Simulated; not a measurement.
# Electronic density of states of amorphous C:H with 26 at. % H

Amorphous C:H with 26 at. % H. The cell has 94 atoms. It was melted and quenched with a machine-learned potential, then relaxed with the functional used here. Calculated with the PBE functional (a plane-wave cutoff of 420 eV and the Γ point alone). The curves show what each element contributes.

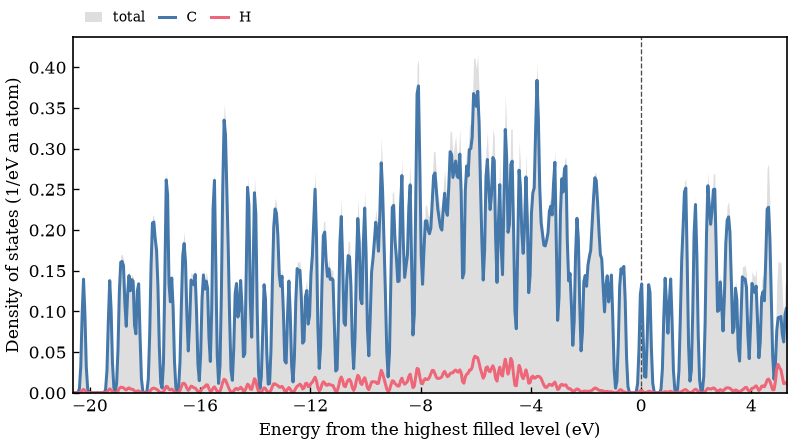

Filled and empty levels are 0.3 eV apart. Only the Γ point was run; other k-points may narrow this a little. The uppermost 1.5 eV of filled states are almost all C p. In the first eV above the gap, C p has the largest share (about 95 %). The coloured curves come from projections on atomic orbitals, which miss part of the empty states. Gaps from PBE are as a rule too small. Another cell of the same composition would give somewhat different levels, above all at the edges of the gap, where single levels can stand apart from the rest.

Cost of the run (SCF and DOS, PBE+D3(BJ), H12C35, 94 atoms, k-mesh 1×1×1, cutoff 420 eV): 6.2 s of wall time on 4 threads of Intel Xeon Platinum 8375C at 2.90GHz (Ice Lake), shared host.
